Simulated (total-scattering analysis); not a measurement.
# Who sits next to whom in disordered BeF₂?

Disordered BeF₂ at 1100 K, in a periodic box of 72 atoms; ab initio molecular dynamics, DFT, PBE, plane waves, PAW, Nose-Hoover chain, no spin, fixed volume, run in the unnamed code. The density is 1.95 g/cm³, the mean pressure 1.0 GPa. All curves are averages over 1.1 ps. That is long enough for bond lengths and angles, too short for slow changes of the network. How it was made: a classical melt of SiO2 with the elements renamed and the cell rescaled, run at 1430 K first.

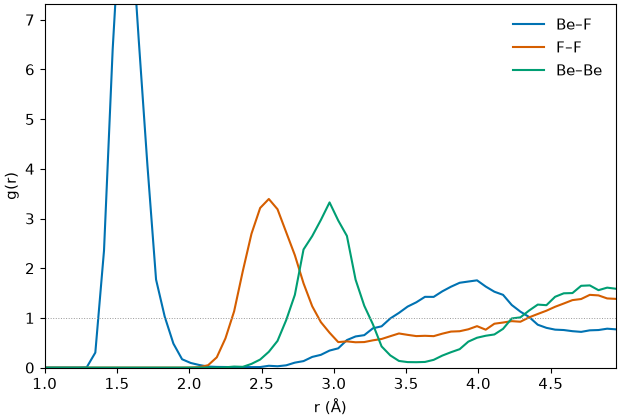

The first peak of Be–F runs out of the frame, up to g = 9.4.

## Read from the plot

1. How far apart are the nearest Be–F neighbours?
2. Up to what distance does the first shell of F around Be reach?
3. Each Be has 4.00 F neighbours in that shell. The sample holds 33.3 % Be and 66.7 % F atoms. How many Be surround each F?

## Answers

1. 1.55 Å, where the Be–F curve has its first maximum (its top lies above the frame).
2. To the first minimum, 2.24 Å.
3. 4.00 × 33.3/66.7 = 2.00, since both counts are of the same pairs.

Values given without a source come from calculations.

Measured cost: 57 min on 4 threads of Intel Xeon 6975P-C (Granite Rapids), shared host (unnamed code, dynamics of 985 steps, PBE, BeF2, 72 atoms, k-mesh 1×1×1, cutoff 420 eV).
